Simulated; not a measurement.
**C3FO (SMILES O=[C+]C#CF) (charge +1): density, localisation and related maps**

Input

```
crystal:
  periodic: [false, false, false]
  atoms:
    - {symbol: C, position_ang: [0.000000, 0.000000, -1.298106]}
    - {symbol: C, position_ang: [0.000000, 0.000000, 0.026090]}
    - {symbol: C, position_ang: [0.000000, 0.000000, 1.237094]}
    - {symbol: F, position_ang: [0.000000, 0.000000, 2.459337]}
    - {symbol: O, position_ang: [0.000000, 0.000000, -2.424415]}
basis:
  gaussian: {orbitals: def2-TZVPD}
total_charge: 1
hamiltonian: {xc: pbe0}
output: {forces: true, orbitals: {seedname: orbitals}}
```

Command:

```sh
dft run input.yaml --threads 2 --pin off --max-ram 4350MiB --events-out events.jsonl --progress --plain --runs-dir runs
```

Geometry: B3LYP-D3(BJ)/6-311G**.

Method: isolated molecule in a Gaussian basis; Kohn-Sham density functional theory, functional PBE0.

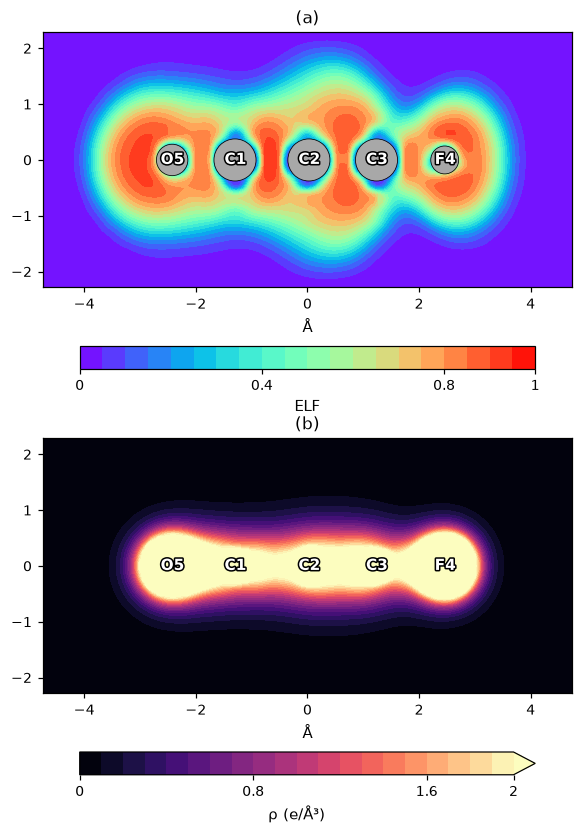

Figure 1. (a) electron localisation function; (b) electron density on a plane that holds the molecular axis. Grey discs cover the atomic cores in the ELF map.

### What does the map show?

- Atoms in the plane: C, F and O.
- C–O (1.13 Å): ρ at the midpoint is about 4.1 e/Å³; the ELF peaks at about 0.80 between the atoms (a multiple bond).
- C–C (1.21 Å): the density is about 2.8 e/Å³ at the midpoint; the ELF peaks at about 0.85 between the atoms; a short, multiple covalent bond.
- C–F (1.22 Å): ρ at the midpoint is about 3.2 e/Å³; the ELF peaks at about 0.80 between the atoms; a polar covalent bond.
- C–C (1.32 Å): ρ is about 2.3 e/Å³ halfway; the ELF peaks at about 0.90 between the atoms (a short, multiple covalent bond).
- The ELF also peaks beside F4 and O5, away from the bonds: lone-pair regions.

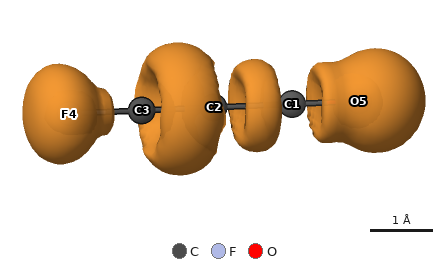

Figure 2. Isosurface of the electron localisation function at 0.75 (orange), seen from one side. Only the valence region is drawn (cores and ρ < 0.01 e/Å³ removed).

### Where are the electrons localised?

The surface consists of two regions between bonded C–C atoms (shared pairs), one region on F in which the atom's valence shell and bonds are merged and one region on O in which the atom's valence shell and bonds are merged.

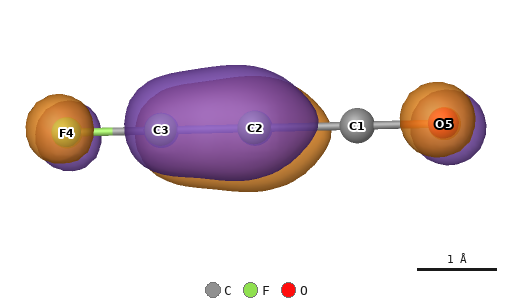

Figure 3. The HOMO at ±0.2 Å⁻³ᐟ² (orange and purple are the two phases), seen from one side.

### Describe this orbital and give its energy.

Its weight (Hirshfeld) is mainly on C2 (about 40 %), C3 (about 25 %), O5 (about 10 %), F4 (about 10 %) and C1 (about 10 %); π-bonding across C2–C3. It is one of a degenerate set, so its orientation is arbitrary. Its energy is −16.41 eV.

Timing: the run behind this (5 atoms in its input) needed 3.3 s on 2 threads of Arm Neoverse V2. The host was shared, and the program was a development build.
